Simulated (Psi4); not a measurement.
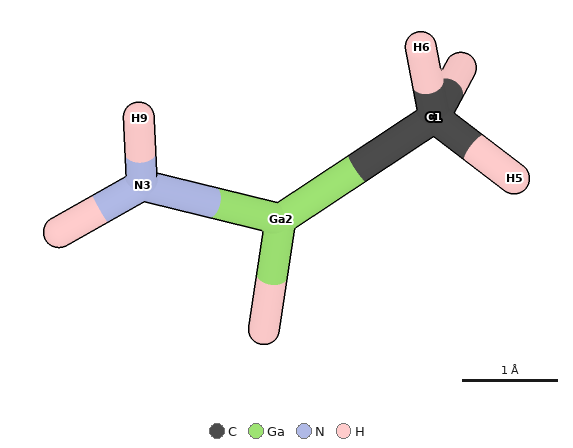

The input geometry (stick view, seen at a tilt; atoms are numbered from 1 in the order of the input). Sticks mark near contacts. Bond lengths as drawn: C–Ga 1.96 Å, C–H 1.09 Å, Ga–H 1.57 Å, Ga–N 1.82 Å and H–N 1.01 Å.

**Single-point calculation, with input and output: CH$_{6}$GaN (charge +1)**

CH$_{6}$GaN, charge +1, multiplicity 2, computed with HF/STO-3G, UHF (Psi4 1.11).

The geometry is that of the parent species in another charge or spin state. The geometry comes from this level: PBE0-D4/def2-TZVP.

## The input (job.py)
```python
import psi4

psi4.set_memory(2200000000)
psi4.set_num_threads(1)
psi4.set_output_file('ch6gan.out', False)

with open('ch6gan.xyz') as f:
    atoms = ''.join(f.readlines()[2:])
m = psi4.geometry('1 2\n' + atoms + 'symmetry c1\nno_reorient\nno_com')

options = {'basis': 'STO-3G', 'reference': 'uhf', 'puream': True, 'e_convergence': 1e-09, 'd_convergence': 1e-06, 'scf_type': 'pk', 'maxiter': 150, 'level_shift': 0.3, 'level_shift_cutoff': 1e-09}
psi4.set_options(options)

e, wfn = psi4.energy("hf", return_wfn=True)
print(f'total energy {e:.8f} hartree = {e * 27.211386:.5f} eV')
for k, v in sorted(psi4.core.scalar_variables().items()):
    print(f'{k:45s} {v:18.10f}')
```

## File ch6gan.xyz
```
9
CH6GaN
C     -0.279100     0.944700    -1.124800
Ga     0.513400    -0.531900    -0.104400
N     -0.068200    -0.807600     1.596800
H     -0.756000     0.568300    -2.033100
H      0.493400     1.652200    -1.435600
H     -1.026300     1.483500    -0.540100
H      1.617900    -1.521300    -0.608700
H      0.276500    -1.536600     2.197700
H     -0.771600    -0.251300     2.052200
```

Hardware: 1 thread of Intel Xeon (Granite Rapids), 64 GiB of memory available, shared host.

Command:
```bash
python job.py
```

## What the program printed
```
Psi4 1.11 release

   => Loading Basis Set <=

    Name: STO-3G
    Role: ORBITAL
    Keyword: BASIS

         ---------------------------------------------------------
                                   SCF
                              UHF Reference
                        1 Threads,   2098 MiB Core
         ---------------------------------------------------------

  ==> Geometry <==

    Molecular point group: c1
    Full point group: C1

    Geometry (in Angstrom), charge = 1, multiplicity = 2:

       Center              X                  Y                   Z               Mass
    ------------   -----------------  -----------------  -----------------  -----------------
         C           -0.279100000000     0.944700000000    -1.124800000000    12.000000000000
         GA           0.513400000000    -0.531900000000    -0.104400000000    68.925573500000
         N           -0.068200000000    -0.807600000000     1.596800000000    14.003074004430
         H           -0.756000000000     0.568300000000    -2.033100000000     1.007825032230
         H            0.493400000000     1.652200000000    -1.435600000000     1.007825032230
         H           -1.026300000000     1.483500000000    -0.540100000000     1.007825032230
         H            1.617900000000    -1.521300000000    -0.608700000000     1.007825032230
         H            0.276500000000    -1.536600000000     2.197700000000     1.007825032230
         H           -0.771600000000    -0.251300000000     2.052200000000     1.007825032230

  Running in c1 symmetry.

  Rotational constants: A =      0.37828  B =      0.17126  C =      0.12051 [cm^-1]
  Rotational constants: A =  11340.41226  B =   5134.24366  C =   3612.93700 [MHz]
  Nuclear repulsion =  188.630644528012226

  Charge       = 1
  Multiplicity = 2
  Electrons    = 49
  Nalpha       = 25
  Nbeta        = 24

  ==> Algorithm <==

  SCF Algorithm Type is PK.
  DIIS enabled.
  MOM disabled.
  Fractional occupation disabled.
  Guess Type is SAD.
  Energy threshold   = 1.00e-09
  Density threshold  = 1.00e-06
  Integral threshold = 1.00e-12

  ==> Primary Basis <==

  Basis Set: STO-3G
    Blend: STO-3G
    Number of shells: 20
    Number of basis functions: 34
    Number of Cartesian functions: 35
    Spherical Harmonics?: true
    Max angular momentum: 2

  ==> Integral Setup <==

  Using in-core PK algorithm.
   Calculation information:
      Number of atoms:                   9
      Number of AO shells:              20
      Number of primitives:             60
      Number of atomic orbitals:        35
      Number of basis functions:        34

      Integral cutoff                 1.00e-12
      Number of threads:                 1

  Performing in-core PK
  Using 354620 doubles for integral storage.
  We computed 20688 shell quartets total.
  Whereas there are 22155 unique shell quartets.

  ==> DiskJK: Disk-Based J/K Matrices <==

    J tasked:                  Yes
    K tasked:                  Yes
    wK tasked:                  No
    Memory [MiB]:             1573
    Schwarz Cutoff:          1E-12

  Minimum eigenvalue in the overlap matrix is 2.3155920087E-01.
  Reciprocal condition number of the overlap matrix is 9.8041057122E-02.
    Using symmetric orthogonalization.

  ==> Pre-Iterations <==

  SCF Guess: Superposition of Atomic Densities via on-the-fly atomic UHF (no occupation information).

   -------------------------
    Irrep   Nso     Nmo
   -------------------------
     A         34      34
   -------------------------
    Total      34      34
   -------------------------

  ==> Iterations <==

                        Total Energy        Delta E     RMS |[F,P]|

   @UHF iter SAD: -1991.03785436256567   -1.99104e+03   0.00000e+00
   @UHF iter   1: -1994.46144113754599   -3.42359e+00   2.70964e-02 DIIS/ADIIS/SHIFT
   @UHF iter   2: -1995.21541210035707   -7.53971e-01   1.80544e-02 DIIS/ADIIS/SHIFT
   @UHF iter   3: -1995.40559196954791   -1.90180e-01   7.01569e-03 DIIS/ADIIS/SHIFT
   @UHF iter   4: -1995.44343653280885   -3.78446e-02   2.44104e-03 DIIS/ADIIS/SHIFT
   @UHF iter   5: -1995.45033764826917   -6.90112e-03   6.80710e-04 DIIS/ADIIS/SHIFT
   @UHF iter   6: -1995.45121338067065   -8.75732e-04   2.62368e-04 DIIS/ADIIS/SHIFT
   @UHF iter   7: -1995.45139508296143   -1.81702e-04   1.03966e-04 DIIS/ADIIS/SHIFT
   @UHF iter   8: -1995.45142708418530   -3.20012e-05   4.27819e-05 DIIS/SHIFT
   @UHF iter   9: -1995.45143312149321   -6.03731e-06   2.13782e-05 DIIS/SHIFT
   @UHF iter  10: -1995.45143498116249   -1.85967e-06   1.62421e-05 DIIS/SHIFT
   @UHF iter  11: -1995.45143593382682   -9.52664e-07   1.40777e-05 DIIS/SHIFT
   @UHF iter  12: -1995.45143684527011   -9.11443e-07   1.02351e-05 DIIS/SHIFT
   @UHF iter  13: -1995.45143752641911   -6.81149e-07   9.71396e-06 DIIS/SHIFT
   @UHF iter  14: -1995.45143890934855   -1.38293e-06   9.63682e-06 DIIS/SHIFT
   @UHF iter  15: -1995.45144042548122   -1.51613e-06   9.57043e-06 DIIS/SHIFT
   @UHF iter  16: -1995.45144246703012   -2.04155e-06   1.02313e-05 DIIS/SHIFT
   @UHF iter  17: -1995.45144342649746   -9.59467e-07   8.66826e-06 DIIS/SHIFT
   @UHF iter  18: -1995.45144817407822   -4.74758e-06   1.86402e-05 DIIS/SHIFT
   @UHF iter  19: -1995.45145099026990   -2.81619e-06   1.99633e-05 DIIS/SHIFT
   @UHF iter  20: -1995.45145218432026   -1.19405e-06   1.38575e-05 DIIS/SHIFT
   @UHF iter  21: -1995.45145270274679   -5.18427e-07   1.07606e-05 DIIS/SHIFT
   @UHF iter  22: -1995.45145288558615   -1.82839e-07   7.24673e-06 DIIS/SHIFT
   @UHF iter  23: -1995.45145293936139   -5.37752e-08   3.77059e-06 DIIS/SHIFT
   @UHF iter  24: -1995.45145294855683   -9.19545e-09   1.97999e-06 DIIS/SHIFT
   @UHF iter  25: -1995.45145294870599   -1.49157e-10   1.25145e-06 DIIS/SHIFT
   @UHF iter  26: -1995.45145294936583   -6.59838e-10   9.82910e-07 DIIS/SHIFT
  Energy and wave function converged.

  ==> Post-Iterations <==

   @Spin Contamination Metric:   5.052559626E-02
   @S^2 Expected:                7.500000000E-01
   @S^2 Observed:                8.005255963E-01
   @S   Expected:                5.000000000E-01
   @S   Observed:                5.000000000E-01

    Orbital Energies [Eh]
    ---------------------

    Alpha Occupied:

       1A   -375.836474     2A    -47.906475     3A    -43.147918
       4A    -43.145982     5A    -43.088998     6A    -15.589502
       7A    -11.247897     8A     -6.733180     9A     -4.918178
      10A     -4.912500    11A     -4.795093    12A     -1.399698
      13A     -1.347110    14A     -1.304641    15A     -1.269705
      16A     -1.260834    17A     -1.248567    18A     -1.115163
      19A     -0.868004    20A     -0.851682    21A     -0.753876
      22A     -0.735684    23A     -0.703440    24A     -0.647185
      25A     -0.558697

    Alpha Virtual:

      26A      0.179640    27A      0.375635    28A      0.464538
      29A      0.564156    30A      0.762111    31A      0.792214
      32A      0.810296    33A      0.826960    34A      0.857249

    Beta Occupied:

       1A   -375.835866     2A    -47.869746     3A    -43.096514
       4A    -43.095175     5A    -43.081577     6A    -15.596256
       7A    -11.248652     8A     -6.600432     9A     -4.761274
      10A     -4.691776    11A     -4.688497    12A     -1.353483
      13A     -1.280879    14A     -1.203790    15A     -1.202851
      16A     -1.175331    17A     -1.113722    18A     -0.865801
      19A     -0.854353    20A     -0.754773    21A     -0.733801
      22A     -0.706453    23A     -0.647816    24A     -0.630934

    Beta Virtual:

      25A      0.185701    26A      0.353080    27A      0.377376
      28A      0.466943    29A      0.567319    30A      0.755465
      31A      0.792709    32A      0.806146    33A      0.824459
      34A      0.856872

    Final Occupation by Irrep:
              A
    DOCC [    24 ]
    SOCC [     1 ]
    NA   [    25 ]
    NB   [    24 ]

  @UHF Final Energy: -1995.45145294936583

   => Energetics <=

    Nuclear Repulsion Energy =            188.6306445280122261
    One-Electron Energy =               -3139.6878980671194768
    Two-Electron Energy =                 955.6058005897415342
    Total Energy =                      -1995.4514529493658301

  UHF NO Occupations:
  HONO-2 :   23  A 1.9995207
  HONO-1 :   24  A 1.9754084
  HONO-0 :   25  A 1.0000000
  LUNO+0 :   26  A 0.0245916
  LUNO+1 :   27  A 0.0004793
  LUNO+2 :   28  A 0.0002397
  LUNO+3 :   29  A 0.0001014

Computation Completed

Properties will be evaluated at   0.000000,   0.000000,   0.000000 [a0]

Properties computed using the SCF density matrix

 Multipole Moments:

 ------------------------------------------------------------------------------------
     Multipole            Electronic (a.u.)      Nuclear  (a.u.)        Total (a.u.)
 ------------------------------------------------------------------------------------

 L = 1.  Multiply by 2.5417464519 to convert [e a0] to [Debye]
 Dipole X            :        -25.2458709           25.6951730            0.4493021
 Dipole Y            :         29.5863959          -30.3850953           -0.7986995
 Dipole Z            :         -1.0487156            1.5586461            0.5099306
 Magnitude           :                                                    1.0487242

 ------------------------------------------------------------------------------------

	total time  =          1 seconds =       0.02 minutes
```

## Standard output
```
total energy -1995.45145295 hartree = -54298.99973 eV
CURRENT ENERGY                                  -1995.4514529494
CURRENT REFERENCE ENERGY                        -1995.4514529494
DD SOLVATION ENERGY                                 0.0000000000
HF KINETIC ENERGY                                1981.5435584653
HF POTENTIAL ENERGY                             -3976.9950114147
HF TOTAL ENERGY                                 -1995.4514529494
HF VIRIAL RATIO                                     2.0070187175
NUCLEAR REPULSION ENERGY                          188.6306445280
ONE-ELECTRON ENERGY                             -3139.6878980671
PCM POLARIZATION ENERGY                             0.0000000000
PE ENERGY                                           0.0000000000
SCF ITERATION ENERGY                            -1995.4514529494
SCF ITERATIONS                                     26.0000000000
SCF TOTAL ENERGY                                -1995.4514529494
TWO-ELECTRON ENERGY                               955.6058005897
```

## Results in brief

```tsv
quantity	value
outcome	converged
total energy	−1995.451453 hartree
basis functions	34
⟨S²⟩	0.801
wall time	1.3 s
peak memory	0.2 GiB
```

Further notes kept with the run: occupations held by overlap or a lasting level shift; may not be the lowest state.
